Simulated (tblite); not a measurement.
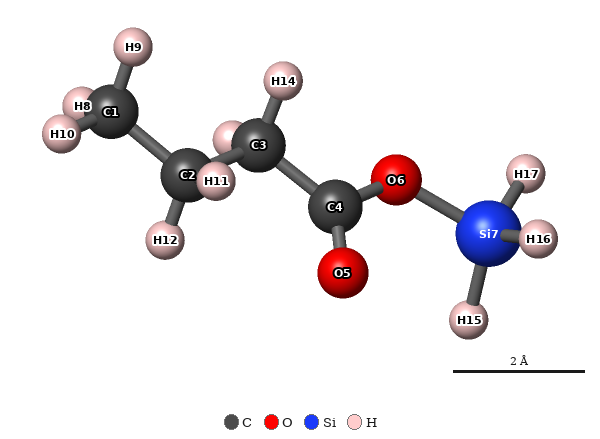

The starting structure (ball-and-stick view, seen at a tilt; atoms are numbered from 1 in the order of the input). Bond lengths as drawn: C–C 1.51 to 1.53 Å, C–H 1.09 Å, C–O 1.20 to 1.33 Å, H–Si 1.46 Å and O–Si 1.66 Å.

## Molecular dynamics, with input and output: C₄H₁₀O₂Si

The run: molecular dynamics of C₄H₁₀O₂Si, SMILES CCCC(=O)O[SiH3]. Method and program: GFN2-xTB Langevin dynamics, gas phase (tblite 0.8.0).

**The input**
```
{"job": {"kind": "md", "xc": "GFN2-xTB", "basis": "xTB", "temperature": 300, "steps": 2000, "every": 50}, "charge": 0, "multiplicity": 1}
C     -2.948888    -0.180962    -0.019154
C     -1.573784    -0.628659     0.459133
C     -0.475709     0.286358    -0.073858
C      0.901508    -0.125157     0.380760
O      1.154412    -1.063290     1.086733
O      1.846241     0.681543    -0.093313
Si     3.463774     0.488436     0.233666
H     -2.999978    -0.195483    -1.105890
H     -3.162664     0.830253     0.320855
H     -3.719601    -0.841877     0.368705
H     -1.540205    -0.627705     1.549632
H     -1.378651    -1.650340     0.129264
H     -0.474448     0.293513    -1.167227
H     -0.636912     1.317336     0.253070
H      3.907066    -0.801740    -0.279925
H      3.680355     0.600841     1.670937
H      3.950486     1.628963    -0.530017
```

The first line tells a small driver script what to run in tblite; the rest is the geometry in Å.

Launched with:
```bash
OMP_NUM_THREADS=1 python <driver script> task.json out
```

**What the program printed**
```
t/fs     T/K      E/eV
    0.0   259.0   -642.17289
   25.0   217.1   -641.90460
   50.0   268.4   -641.65093
   75.0   346.3   -641.66769
  100.0   221.0   -641.57297
  125.0   250.5   -641.48351
  150.0   230.2   -641.59314
  175.0   213.9   -641.51777
  200.0   249.3   -641.47882
  225.0   255.4   -641.61322
  250.0   338.5   -641.71119
  275.0   292.3   -641.58721
  300.0   324.1   -641.61569
  325.0   236.1   -641.60293
  350.0   240.3   -641.74911
  375.0   262.0   -641.75670
  400.0   201.2   -641.67410
  425.0   265.1   -641.74591
  450.0   222.7   -641.66596
  475.0   243.4   -641.73340
  500.0   291.5   -641.71099
  525.0   294.7   -641.61292
  550.0   376.9   -641.78448
  575.0   269.7   -641.60764
  600.0   283.2   -641.61767
  625.0   299.2   -641.58954
  650.0   261.2   -641.63541
  675.0   218.1   -641.58506
  700.0   250.5   -641.61477
  725.0   341.8   -641.72410
  750.0   316.9   -641.53639
  775.0   270.4   -641.45779
  800.0   297.3   -641.53132
  825.0   317.1   -641.58905
  850.0   290.9   -641.66787
  875.0   300.7   -641.59172
  900.0   372.9   -641.71523
  925.0   350.7   -641.58916
  950.0   293.9   -641.35370
  975.0   421.1   -641.51197
 1000.0   325.8   -641.51131
```

**Trajectory as extended XYZ (Å, eV, eV/Å), 13 of the 41 frames kept, from step=0 to step=40**
```
17
Properties=species:S:1:pos:R:3:forces:R:3 step=0 time_fs=0.0 energy=-642.17289 temperature=259.0
C    -2.9489   -0.1810   -0.0192    0.0026  -0.0043   0.0037
C    -1.5738   -0.6287    0.4591    0.0044   0.0021   0.0028
C    -0.4757    0.2864   -0.0739    0.0015  -0.0017  -0.0010
C     0.9015   -0.1252    0.3808   -0.0022   0.0041  -0.0058
O     1.1544   -1.0633    1.0867   -0.0047   0.0034  -0.0024
O     1.8462    0.6815   -0.0933   -0.0028   0.0043  -0.0017
Si    3.4638    0.4884    0.2337   -0.0055  -0.0051   0.0055
H    -3.0000   -0.1955   -1.1059   -0.0024   0.0018   0.0041
H    -3.1627    0.8303    0.3209    0.0018  -0.0029  -0.0040
H    -3.7196   -0.8419    0.3687   -0.0004  -0.0044   0.0005
H    -1.5402   -0.6277    1.5496    0.0028   0.0024   0.0029
H    -1.3787   -1.6503    0.1293    0.0035   0.0065  -0.0033
H    -0.4744    0.2935   -1.1672    0.0009   0.0047   0.0016
H    -0.6369    1.3173    0.2531   -0.0016  -0.0052  -0.0043
H     3.9071   -0.8017   -0.2799    0.0007  -0.0025  -0.0046
H     3.6804    0.6008    1.6709   -0.0004   0.0039   0.0005
H     3.9505    1.6290   -0.5300    0.0018  -0.0071   0.0055
17
Properties=species:S:1:pos:R:3:forces:R:3 step=3 time_fs=75.0 energy=-641.66769 temperature=346.3
C    -3.1272   -0.2852   -0.1165    1.1353   0.6838  -0.8097
C    -1.8255   -0.4274    0.6944   -0.3140   0.9422  -0.7613
C    -0.7321    0.4679    0.1339    2.1138  -0.3954   0.6085
C     0.7169   -0.1359    0.4908   -1.7083   1.5174  -1.5395
O     0.8514   -1.2320    0.9287    0.6062  -0.2670   0.4181
O     1.6810    0.6866    0.0422    0.6080  -0.9381   0.6332
Si    3.3506    0.3110    0.1663   -0.7036   0.0449   0.6322
H    -3.0033   -0.6452   -1.1647   -0.0083   0.3127   0.8084
H    -3.4503    0.7552   -0.1314    0.1541   0.0616  -0.1724
H    -3.9012   -0.8184    0.3404   -1.0521  -1.0007   0.6025
H    -1.9983   -0.1563    1.7330   -0.0459  -0.3172   0.0740
H    -1.4439   -1.4207    0.5663   -0.0340  -0.6874   0.4094
H    -0.7421    0.4590   -0.9438   -0.0652  -0.0347  -0.4914
H    -0.7213    1.5129    0.4409   -0.2583  -0.0727   0.1955
H     3.6093   -1.0883   -0.1172   -0.2075  -0.3731   0.4384
H     3.7704    0.8507    1.4968   -0.2146  -0.2897  -0.6276
H     4.0034    0.8388   -0.9936   -0.0055   0.8134  -0.4182
17
Properties=species:S:1:pos:R:3:forces:R:3 step=7 time_fs=175.0 energy=-641.51777 temperature=213.9
C    -3.1258   -0.4122   -0.2403    1.8038   1.0902  -0.9326
C    -1.9630   -0.4139    0.7361    0.0571  -0.2791   1.2004
C    -0.7992    0.4608    0.3821    1.5813   2.4083   0.2241
C     0.5840   -0.0919    0.5690    0.1103  -2.3426   0.2574
O     0.8397   -1.2335    0.9139   -0.5643   0.4281  -0.0101
O     1.5865    0.6984    0.2995   -0.4603   1.0827   0.0018
Si    3.1334    0.1625    0.1775    1.1012   0.4312   0.2168
H    -2.9261   -1.0468   -1.1289   -0.2501   0.4562   0.6420
H    -3.2188    0.6521   -0.5399   -0.4304  -0.7286  -0.1516
H    -3.9461   -0.7234    0.3209   -1.5513  -0.5484   0.2754
H    -2.2857   -0.0379    1.7137   -0.5203   0.1024  -0.0954
H    -1.6422   -1.4141    1.0089    0.3285  -0.4073  -0.5348
H    -0.7756    0.9067   -0.6347   -0.4073  -0.4006   0.3541
H    -0.7398    1.3763    1.0827   -0.3681  -0.9158  -0.9206
H     3.8634   -0.5215    1.2856   -0.5830   0.1588  -0.3089
H     3.6318    1.5784    0.1729   -0.0024  -0.6542  -0.2456
H     3.1032   -0.7028   -1.0012    0.1555   0.1186   0.0275
17
Properties=species:S:1:pos:R:3:forces:R:3 step=10 time_fs=250.0 energy=-641.71119 temperature=338.5
C    -3.0785   -0.2416   -0.1792   -0.6847   1.0850  -0.7061
C    -1.9005   -0.3772    0.7218    0.9544   0.1935  -0.6362
C    -0.8094    0.5307    0.1628    0.1588  -0.8446   0.1699
C     0.4925   -0.0124    0.6404   -0.4250  -0.5383   1.1233
O     0.6530   -0.9831    1.3417   -0.0710   0.0974  -0.3057
O     1.4674    0.7140    0.2248    2.0871   0.7144  -0.9897
Si    3.0537    0.1800    0.2328    0.4713   0.9102   0.3712
H    -2.7484   -0.3549   -1.2277   -0.1905   0.2386   0.4070
H    -3.5984    0.7625   -0.0692    0.5001  -1.3402  -0.1052
H    -3.7123   -1.0662    0.0083   -1.2314  -0.4480   0.2093
H    -2.0475   -0.1338    1.7618   -0.4153   0.1330   0.2448
H    -1.5090   -1.4041    0.6927   -0.1988   0.1593  -0.0238
H    -0.7280    0.5221   -0.9269   -0.2715  -0.2150  -0.0933
H    -0.9190    1.5633    0.4234   -0.0632   0.5725   0.4045
H     3.5049    0.2894    1.6378   -0.0120   0.1751  -0.3371
H     3.6645    1.1350   -0.7642   -0.4588  -0.5298   0.6026
H     3.2231   -1.2082   -0.0989   -0.1495  -0.3629  -0.3356
17
Properties=species:S:1:pos:R:3:forces:R:3 step=13 time_fs=325.0 energy=-641.60293 temperature=236.1
C    -3.2449   -0.1380   -0.2744   -1.5948  -0.8523   1.2656
C    -2.0653   -0.2097    0.6877   -0.2134  -0.8229  -0.4580
C    -0.8363    0.3849    0.0535   -1.1084  -1.0751  -1.4462
C     0.3839    0.0398    0.7460    1.5340   0.0802   0.0402
O     0.4158   -0.7977    1.5972    0.6388  -0.2459   0.5204
O     1.4921    0.6889    0.2894   -1.3331  -0.4313   0.6178
Si    3.0367    0.1893    0.3511    1.4115   1.3867   0.9645
H    -3.1309   -0.8031   -1.1244    0.2191  -0.1408   0.0479
H    -3.4669    0.8380   -0.6846   -0.0110   0.2540   0.3354
H    -4.1377   -0.5375    0.3337    0.9496   0.7888  -1.1249
H    -2.2267    0.2833    1.6331   -0.4016   0.0870   0.2560
H    -1.8989   -1.2798    0.8637    0.0840   0.2026   0.2792
H    -0.8070   -0.0014   -0.9731    0.4465  -0.2686  -0.0987
H    -1.0236    1.3885   -0.1001    0.1114   2.4369   0.0013
H     3.6515   -0.3767    1.5999   -0.5827   0.2171  -0.5666
H     3.6578    1.5471    0.0809   -0.3117  -0.7677   0.1822
H     3.1566   -0.6607   -0.7674    0.1618  -0.8486  -0.8160
17
Properties=species:S:1:pos:R:3:forces:R:3 step=17 time_fs=425.0 energy=-641.74591 temperature=265.1
C    -3.3933    0.3066    0.0353    0.5997   1.0708  -1.3049
C    -2.1621    0.1871    0.9114    0.0572  -0.8192   0.1333
C    -0.8820    0.2470    0.0460   -0.7129  -0.0696   1.0268
C     0.3736    0.0037    0.8806   -1.0733   0.0413   0.2245
O     0.3584   -0.5928    1.9251    0.3746   0.0862  -0.3732
O     1.4264    0.5906    0.3523   -0.6110   0.1444  -0.1245
Si    3.0142    0.2881    0.3571    0.5946  -2.3346   0.5665
H    -3.4158   -0.4066   -0.7931    0.1560   0.1711   0.1213
H    -3.4292    1.3550   -0.3682    0.2202  -0.9248  -0.0651
H    -4.3011    0.2265    0.5521   -1.0901  -0.4322   1.0263
H    -2.2228    1.0317    1.5844    0.4124   0.1389   0.3598
H    -2.1492   -0.7364    1.5292   -0.1204   0.4397  -0.4595
H    -0.9661   -0.4922   -0.7462    0.2089  -0.0826  -0.0645
H    -0.8988    1.2359   -0.3712    0.5397   0.4145  -0.4931
H     3.5453    0.0940    1.7338   -0.0920   0.2992  -0.5156
H     3.3370    1.3713   -0.4844    0.5276   0.8061  -0.4734
H     3.1508   -1.1025   -0.3242    0.0090   1.0505   0.4151
17
Properties=species:S:1:pos:R:3:forces:R:3 step=20 time_fs=500.0 energy=-641.71099 temperature=291.5
C    -3.5430    0.6062    0.2463   -1.4134  -0.0988   0.0693
C    -2.2557    0.2897    1.0050    0.3821   1.4729   0.4696
C    -0.9899    0.3718    0.1536    0.2151   1.5446  -0.6636
C     0.3085   -0.0458    0.8092    0.2526   0.8859   0.2270
O     0.4255   -0.4317    1.9381   -0.0865  -0.2891  -0.0407
O     1.3735    0.2128    0.0275   -0.2363  -0.2915   0.3626
Si    2.9760    0.3594    0.4939   -0.2581  -1.2138  -0.1764
H    -3.6996    0.0791   -0.6890    0.8457  -0.1645  -0.3819
H    -3.6658    1.6810    0.0038    0.1281  -0.6166   0.4345
H    -4.4633    0.2213    0.7798    1.0497   0.8647   0.1560
H    -2.1262    1.0436    1.8603   -0.3148  -1.1447  -0.9537
H    -2.2818   -0.6990    1.3908   -0.2564  -0.7900   0.6082
H    -1.0659   -0.2308   -0.7424   -0.2106  -0.0939  -0.3488
H    -0.8588    1.4622   -0.1774    0.0164  -1.3252   0.2275
H     3.1864    0.0831    1.9247   -0.0109  -0.1080  -0.3348
H     3.1309    1.7624    0.2863    0.2928   0.6957  -0.2691
H     3.6601   -0.6207   -0.4444   -0.3953   0.6723   0.6143
17
Properties=species:S:1:pos:R:3:forces:R:3 step=23 time_fs=575.0 energy=-641.60764 temperature=269.7
C    -3.4688    0.6828    0.4701   -2.1102   0.7737   0.2798
C    -2.1564    0.3730    1.1049    0.4543   0.9496   1.1299
C    -1.0444    0.3762    0.0836    1.6296  -0.7280   3.0593
C     0.3357    0.1798    0.8118   -0.9238   0.1692  -0.9433
O     0.5287    0.1592    1.9843   -0.3162   0.0562   1.1275
O     1.3053    0.0505   -0.0493    1.5428   0.1354  -0.7761
Si    3.0126    0.1514    0.0973   -1.8182  -0.6744  -1.2850
H    -3.9423   -0.1680   -0.0414    0.0166   0.0902   0.6443
H    -3.4372    1.4436   -0.3142    0.4732   0.1208   0.1890
H    -4.1246    1.1482    1.2862    0.3515  -1.0557  -1.2492
H    -2.0055    1.1855    1.8830    0.3356  -0.8907  -0.7694
H    -2.1492   -0.5794    1.6420   -0.1828   0.1139  -0.0777
H    -1.1537   -0.4162   -0.5797   -0.1761  -1.2895  -1.3289
H    -0.9585    1.2864   -0.3988    0.0323   1.7838  -1.1294
H     3.5010   -0.3356    1.3210    0.3638  -0.4434   1.0310
H     3.3482    1.5176   -0.1203    0.1336   0.7746  -0.0959
H     3.2233   -0.7104   -1.0741    0.1940   0.1143   0.1942
17
Properties=species:S:1:pos:R:3:forces:R:3 step=27 time_fs=675.0 energy=-641.58506 temperature=218.1
C    -3.4472    0.5941    0.7600   -1.5355  -0.5427   1.1617
C    -2.1077    0.2002    1.4289   -1.2708   1.6468  -0.7649
C    -1.0765    0.0514    0.3204    0.8066   0.3361   1.4774
C     0.3362    0.3540    0.9155   -0.8834  -0.4590  -0.6639
O     0.5672    0.7651    2.0214    0.0793  -0.2357  -0.9748
O     1.2262    0.0094   -0.0201   -0.1696   0.7221   0.3330
Si    2.8436   -0.2313    0.0434    0.0807  -1.0929   0.7671
H    -3.5856    0.1645   -0.2275    0.1593  -0.0644   0.0037
H    -3.4404    1.6869    0.6837   -0.4052  -0.3794  -0.1300
H    -4.3866    0.2467    1.3670    1.7234   0.7868  -0.8450
H    -1.8935    1.0734    2.0458    0.5112  -0.1012   0.1661
H    -2.1973   -0.6205    2.1022    0.0749  -0.8436   0.0483
H    -1.1037   -0.9730   -0.0108    0.2863  -0.3289  -0.3665
H    -1.2811    0.7112   -0.5309    0.1802  -0.0611   0.3134
H     2.9982   -0.9390    1.3285    0.2078   0.0772  -0.1744
H     3.7830    0.8515   -0.0016    0.0243   0.5688  -0.1082
H     2.9017   -1.1482   -1.0754    0.1303  -0.0289  -0.2428
17
Properties=species:S:1:pos:R:3:forces:R:3 step=30 time_fs=750.0 energy=-641.53639 temperature=316.9
C    -3.7136    0.3704    0.7447    0.5523  -0.0880  -0.4366
C    -2.3048    0.3627    1.3755   -0.5512  -0.4042   0.0559
C    -1.1773    0.1684    0.3523    0.2546  -2.7969   0.5269
C     0.2754    0.2081    0.9760   -1.5888   0.5579  -2.0161
O     0.6144    0.6833    2.0143   -0.3315  -0.2237   0.5330
O     1.1407   -0.1253    0.0211   -0.0353  -0.6269   0.2696
Si    2.7596   -0.0246    0.3680    0.0500   1.0522  -0.1232
H    -4.1908   -0.6039    0.5686    0.4456   0.3039   0.3188
H    -3.6685    0.8830   -0.1876    0.2141   0.1590  -1.1231
H    -4.3501    1.0157    1.2949   -0.7485   0.0912   1.0000
H    -2.1788    1.3105    1.9027    0.1859  -0.1494   0.0161
H    -2.3293   -0.4692    2.1124    0.5143   0.5744  -0.3034
H    -1.3955   -0.8705   -0.1699    0.8177   1.4789   1.0977
H    -1.1565    0.8097   -0.5083   -0.1426   0.8373   0.0202
H     2.9907   -0.3507    1.7392    0.1817  -0.3163   0.5407
H     2.9778    1.4310    0.2079    0.2238  -0.3321  -0.1093
H     3.3994   -0.9316   -0.5499   -0.0421  -0.1174  -0.2672
17
Properties=species:S:1:pos:R:3:forces:R:3 step=33 time_fs=825.0 energy=-641.58905 temperature=317.1
C    -3.6450    0.4875    0.8978   -0.6337   0.2784  -0.3190
C    -2.2422    0.5796    1.3894    0.6232   1.2209   1.3161
C    -1.1627    0.1809    0.3998   -0.2243   0.9777   0.2136
C     0.1594    0.2442    1.0976    1.1644  -0.9401  -1.1259
O     0.4393    0.6071    2.2039   -0.3157  -0.1092  -0.7775
O     1.1110   -0.2695    0.2153   -1.7283   0.7374   1.3523
Si    2.6546    0.1848    0.3026    0.9079   1.0185   0.3125
H    -4.2985   -0.0619    1.5267   -0.3416  -0.7079   0.8355
H    -3.6984    0.0241   -0.0500    0.0166  -0.4624  -1.1470
H    -4.1069    1.4418    0.8227   -0.2611   0.9696  -0.2838
H    -2.0217    1.6327    1.7410   -0.1739  -0.9653  -0.3335
H    -2.1804   -0.0394    2.2929    0.4327  -0.0003  -0.1924
H    -1.3460   -0.8009    0.0245    0.0706  -0.9206  -0.1068
H    -1.1157    0.8109   -0.5213   -0.0629  -0.0583   0.7571
H     3.1860    0.1916    1.6535    0.1341  -0.4042   0.1276
H     2.8012    1.6325   -0.0130   -0.1482  -0.3667  -0.2779
H     3.0457   -0.7874   -0.6679    0.5402  -0.2677  -0.3510
17
Properties=species:S:1:pos:R:3:forces:R:3 step=37 time_fs=925.0 energy=-641.58916 temperature=350.7
C    -3.9314    0.8100    1.1568    0.1193   0.8121  -1.3510
C    -2.4091    0.8216    1.4579   -1.5002   0.1976   0.0556
C    -1.3741    0.3326    0.4538   -0.8880   1.9372   1.1017
C    -0.0250    0.5271    1.0898    0.2508   0.7939  -0.5003
O     0.2528    1.2350    2.0267   -0.0939  -0.7732  -0.5030
O     0.8614   -0.0671    0.3000   -0.2599  -0.2061   0.3082
Si    2.4817    0.0385    0.3384    0.8285  -0.8617   0.1303
H    -4.3888    1.5913    1.7476   -0.0811  -0.0048   0.4200
H    -4.5466   -0.0618    1.2334    0.4100  -0.9443   0.6664
H    -4.1561    1.1117    0.1263    0.5173   0.1936  -0.1373
H    -2.1988    1.8731    1.5870    0.2465   0.3545   0.2992
H    -2.2759    0.3421    2.4046    0.2121  -0.3859   0.6221
H    -1.4963   -0.6697    0.1838   -0.1877  -1.2891  -0.7450
H    -1.4405    1.0701   -0.3619    0.2582  -0.7370  -0.2794
H     2.9646   -0.4887    1.6356   -0.0471   0.2767  -0.3356
H     2.8254    1.3935    0.0102    0.2277   0.4269   0.0261
H     2.7633   -0.9046   -0.7615   -0.0124   0.2095   0.2219
17
Properties=species:S:1:pos:R:3:forces:R:3 step=40 time_fs=1000.0 energy=-641.51131 temperature=325.8
C    -3.9298    1.0856    0.9855   -0.0084  -0.6337  -2.2100
C    -2.5069    1.0165    1.5025    0.4053  -1.4904  -0.0448
C    -1.4656    0.3254    0.5442   -1.9562  -0.5664   1.4198
C    -0.1015    0.5617    1.0418    0.4971   0.9048  -0.5727
O     0.2745    1.3425    1.8729   -0.1259  -0.1243   0.4457
O     0.7298   -0.0973    0.2726    1.6072  -0.6212   0.4395
Si    2.3727   -0.1696    0.6856    0.2035   0.5649  -0.9362
H    -4.6332    0.9052    1.7811   -0.2606   0.1586  -0.0355
H    -3.9888    0.2513    0.2218   -0.5267   0.7691   0.8048
H    -4.1765    2.0342    0.4109    0.3811  -1.0624   0.9428
H    -2.2040    2.0104    1.7056    0.7086   0.7797   0.4828
H    -2.4681    0.3765    2.4257   -0.1037   0.8585  -0.5766
H    -1.6235   -0.7973    0.5864    0.0026   1.1392  -0.3769
H    -1.4841    0.6773   -0.4791   -0.2736   0.0068  -0.1856
H     2.6681   -0.0528    2.1380   -0.2828  -0.4063  -0.5842
H     3.0714    1.0029    0.0429   -0.3913  -0.4168   0.3284
H     2.5794   -1.3041   -0.2545    0.1237   0.1399   0.6588
```

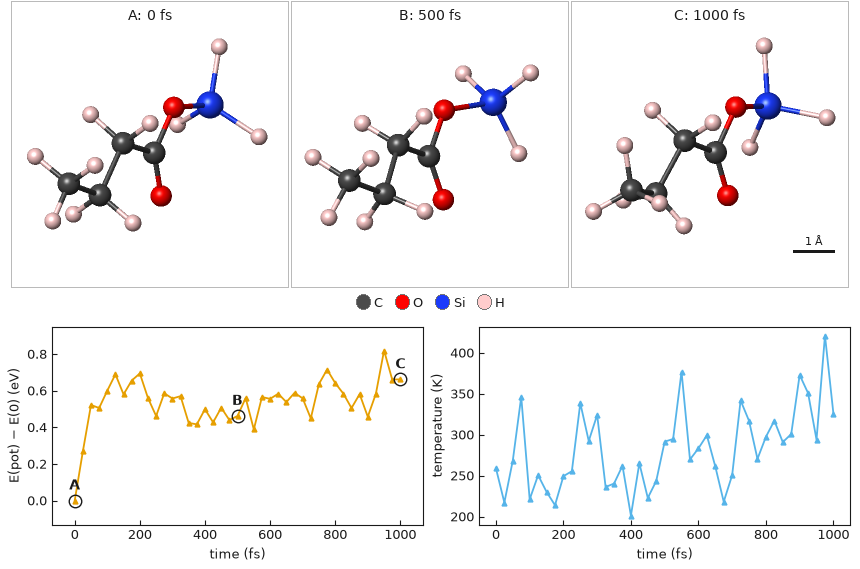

Frames of the molecular dynamics (ball-and-stick, seen at a tilt) above the curves, on which the letters mark them. The trajectory kept here has 41 frames over 1000 fs. The temperature starts at 259 K, ranges from 201 to 421 K and averages 307 K over the second half. The potential energy ends 0.662 eV above its first value. After an unweighted best fit of the last frame on the first, the root-mean-square displacement is 0.56 Å, and H8 has moved furthest (1.20 Å).

**Key numbers**

- outcome: finished
- mean temperature over the second half: 307 K
- trajectory: 41 frames kept, 1000 fs
- hardware: 1 CPU thread, shared host
- wall time: 19 s
- peak memory: 0.18 GiB

Hardware: one thread of Arm Neoverse N1. The machine was shared with other jobs.
